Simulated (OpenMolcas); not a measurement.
# HF (hydrogen fluoride) at 6 levels

We compute a comparison of 6 runs (UHF/3-21G, B2PLYP/3-21G, B3LYP/3-21G, UB3LYP/3-21G, UPBE/3-21G, ACPF/3-21G) of HF (hydrogen fluoride). 

The results are computed with OpenMolcas 26.06.

1 further run of the same task is left out (set aside as unsound or not needed).

**1. The molecule**

The species is HF (2 atoms), meant as a singlet with charge 0. SMILES: `F`. The F1–H2 distance was set to 1.150 Å, away from the relaxed value.

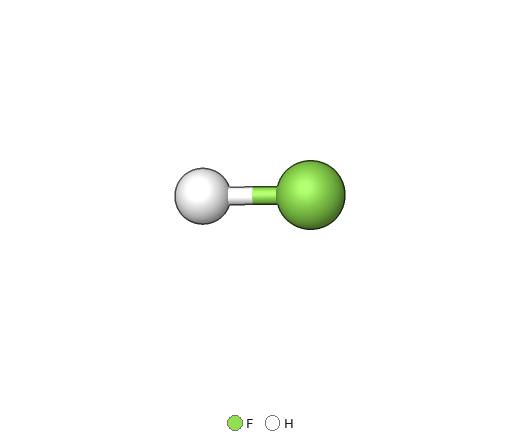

The structure, seen from a chosen angle (fluorine green, hydrogen white).

**2. The energy at UHF/3-21G (run 1)**

The input, input.xyz:

```xyz
2

F     -0.585041     0.216915    -0.294621
H      0.390000    -0.144600     0.196400
```

The input, job.input:

```
&gateway
 baslib=$CurrDir
 coord=input.xyz
 basis=3-21G
 group=NoSym

&seward

&scf
 uhf
 thresholds=1e-10 1e-07 1e-07 1e-05
 scramble=0.25
 prorbitals=1 1
```

The basis set 3-21G is read from a file made from the Basis Set Exchange's data (not shown).

On the command line:

```bash
$ export MOLCAS_MEM=1860
$ pymolcas job.input > job.log
```

Output:

```text
--- Start Module: gateway ---
[...]
--- Stop Module: gateway /rc=_RC_ALL_IS_WELL_ ---
--- Start Module: seward ---
[...]
      Basis functions           11
--- Stop Module: seward /rc=_RC_ALL_IS_WELL_ ---
--- Start Module: scf ---
[...]
       Convergence after  16 Iterations
[...]
::    Total SCF energy                                -99.4287813382
[...]
      Total spin, S                                    -0.0000000000
[...]
      Total electronic charge=   10.000000
      Total            charge=   -0.000000
[...]
      Dipole Moment (debye):
      Origin of the operator (angstrom)=   -0.5359    0.1987   -0.2699
                   X=  1.9496E+00               Y= -7.2285E-01               Z=  9.8180E-01           Total=  2.2994E+00
      Quadrupole Moment (debye*angstrom):
[...]
--- Stop Module: scf /rc=_RC_ALL_IS_WELL_ ---
[...]
```

Wall time 1.4 s (1 thread of Arm Neoverse V2, shared host); peak memory 0.37 GiB.

**3. A single-point energy at B2PLYP/3-21G (run 2)**

input.xyz is that of step 2.

The input, job.inp:

```
&gateway
  baslib=$CurrDir
  coord=input.xyz
  basis=3-21G
  group=NoSym

&seward
  gridinput
  Grid=UltraFine
  End of Grid

&scf
  ksdft=B2PLYP_SCF
  thresholds=1e-10 1e-07 1e-07 1e-05
  prorbitals=1 1

&mbpt2
  frozen=1
```

The basis set 3-21G is read from a file made from the Basis Set Exchange's data (not shown).

On the command line:

```bash
$ export MOLCAS_MEM=1860
$ pymolcas job.inp > job.log
```

Output:

```text
--- Start Module: gateway ---
[...]
--- Stop Module: gateway /rc=_RC_ALL_IS_WELL_ ---
[...]
      Basis functions           11
[...]
--- Start Module: scf ---
[...]
       Convergence after   9 Iterations
[...]
::    Total KS-DFT energy                             -99.7077550259
[...]
      Total spin, S                                     0.0000000000
[...]
      Total electronic charge=   10.000000
      Total            charge=   -0.000000
[...]
      Dipole Moment (debye):
      Origin of the operator (angstrom)=   -0.5359    0.1987   -0.2699
                   X=  1.7914E+00               Y= -6.6420E-01               Z=  9.0214E-01           Total=  2.1129E+00
      Quadrupole Moment (debye*angstrom):
[...]
--- Stop Module: scf /rc=_RC_ALL_IS_WELL_ ---
[...]
--- Start Module: mbpt2 ---
[...]
 ###    WARNING: MP2 implementation intended for RHF references only         ###
 ###############################################################################
MBPT2 WARNING: Reference function according to RunFile:KS-DFT
I'll assume you know what you're doing and continue
WARNING!
Default frozen orbitals as non valence orbitals is overwritten by user input.
Default values:   1
[...]
       Reference weight ( Cref**2 )         =        0.95505
::    Total MBPT2 energy                              -99.8653819645
[...]
      Total MBPT2 calculations                           0.03      0.03
--- Stop Module: mbpt2 /rc=_RC_ALL_IS_WELL_ ---
[...]
```

Run time: 1.9 s. Hardware: 1 thread of Arm Neoverse V2, shared host; peak memory 0.37 GiB.

Runs 3 to 5 aren't shown in full; the table further down has their settings and results.

**4. The energy at ACPF/3-21G (run 6)**

input.xyz is that of step 3.

The input, job.input:

```
&GATEWAY
  BASLIB = $CurrDir
  COORD = input.xyz
  BASIS = 3-21G
  GROUP = NoSym

&SEWARD

&SCF
  THRESHOLDS = 1e-10 1e-07 1e-07 1e-05
  PRORBITALS = 1 1

&MOTRA
  FROZEN = 1

&GUGA
  ELECTRONS = 8
  SPIN = 1
  INACTIVE = 4
  ACTIVE = 0
  CIALL = 1

&CPF
  ACPF
```

The basis set 3-21G is read from a file made from the Basis Set Exchange's data (not shown).

On the command line:

```bash
$ export MOLCAS_MEM=1860
$ pymolcas job.input > job.log
```

Output:

```text
--- Start Module: gateway ---
[...]
--- Stop Module: gateway /rc=_RC_ALL_IS_WELL_ ---
[...]
      Basis functions           11
[...]
       Convergence after   9 Iterations
[...]
::    Total SCF energy                                -99.4287813382
[...]
      Total spin, S                                     0.0000000000
[...]
      *** WARNING: Default frozen orbitals is overwritten by user input.
      *** Default values:   1
[...]
--- Start Module: guga ---
[...]
--- Stop Module: guga /rc=_RC_ALL_IS_WELL_ ---
--- Start Module: cpf ---
[...]
      Active orbitals                            0       0
[...]
      Spin quantum number                      0.0
[...]
     FINAL ACPF ENERGY         -99.56507000
     FINAL CORRELATION ENERGY   -0.13628866  REFERENCE ENERGY     -99.42878134
[...]
      Title:  ACPF natural orbitals
[...]
      Total electronic charge=   10.000000
      Total            charge=    0.000000
[...]
      Dipole Moment (debye):
      Origin of the operator (angstrom)=   -0.5359    0.1987   -0.2699
                   X=  1.6497E+00               Y= -6.1165E-01               Z=  8.3076E-01           Total=  1.9457E+00
      Quadrupole Moment (debye*angstrom):
[...]
--- Stop Module: cpf /rc=_RC_ALL_IS_WELL_ ---
[...]
```

Run time: 1.4 s. Hardware: 1 thread of Arm Neoverse V2, shared host; peak memory 0.37 GiB.

**5. The series**

```csv
run,level,scramble,frozen core orbitals,energy (Eh),dipole moment (D) of the reference,HOMO energy (eV),LUMO energy (eV),wall time
1,UHF/3-21G,0.25,–,-99.428781,2.30,-15.97,4.88,1.4 s
2,B2PLYP/3-21G,–,1,-99.750314,2.11,-11.84,2.15,1.9 s
3,B3LYP/3-21G,–,–,-99.843665,1.98,-8.86,0.24,1.9 s
4,UB3LYP/3-21G,0.25,–,-99.843665,1.98,-8.86,0.24,3.3 s
5,UPBE/3-21G,0.25,–,-99.744130,1.92,-6.71,-0.57,2.7 s
6,ACPF/3-21G,–,1,-99.565070,2.30,-15.97,4.88,1.4 s
```

**6. Outcome**

| quantity | value |
| --- | --- |
| run 6: total energy | -99.56507 Eh |
| run 6: dipole moment (mean-field density) | 2.30 D |
| run 6: HOMO energy (Hartree–Fock orbitals) | -15.97 eV |
| run 6: LUMO energy (Hartree–Fock orbitals) | 4.88 eV |
| run 6: HOMO–LUMO gap (Hartree–Fock orbitals) | 20.85 eV |
| run 6: correlation energy (1 core orbital frozen) | -136.3 mEh |

In words: Over runs 1, 2, 3, 4, 5 the dipole moment (its size) runs from 1.92 D (UPBE/3-21G) to 2.30 D (UHF/3-21G). Over runs 1, 2, 3, 4, 5 the HOMO–LUMO gap runs from 6.14 eV (UPBE/3-21G) to 20.85 eV (UHF/3-21G). Exact exchange widens orbital gaps. For B2PLYP the log adds the whole second-order term; the table takes 0.27 of it, as the functional is defined. Totals of different functionals can't be ranked against each other. All runs together took 13 s, the longest 3.3 s.
